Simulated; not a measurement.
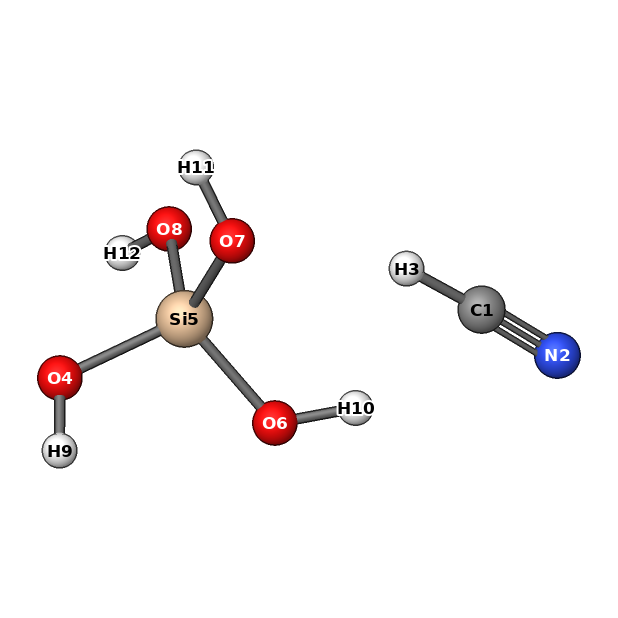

The questions are on Mulliken charges. The geometry was computed by an optimisation with PBE0-D4/def2-TZVP. No frequency run is at hand to confirm it as a minimum. Level of theory: RKS PBE0-D4/def2-TZVP.

Question: Which atom carries the highest charge (most positive or least negative)?

Answer: Si5 (0.76 e).

Question: And the lowest?

Answer: O7 (−0.56 e).

List the Mulliken charges.

| atom | value (e) |
| --- | --- |
| C1 | −0.22 |
| N2 | −0.03 |
| H3 | 0.23 |
| O4 | −0.51 |
| Si5 | 0.76 |
| O6 | −0.51 |
| O7 | −0.56 |
| O8 | −0.51 |
| H9 | 0.34 |
| H10 | 0.34 |
| H11 | 0.34 |
| H12 | 0.34 |

Mulliken values depend strongly on the basis set and can even reverse the polarity of a bond.

The PBE0-D4/def2-TZVP relaxation behind this (12 atoms in its input) took 30 s on one NVIDIA H100 GPU, with 2 threads (processor not recorded). The GPU was shared, so the time is rough. The program was a development build.
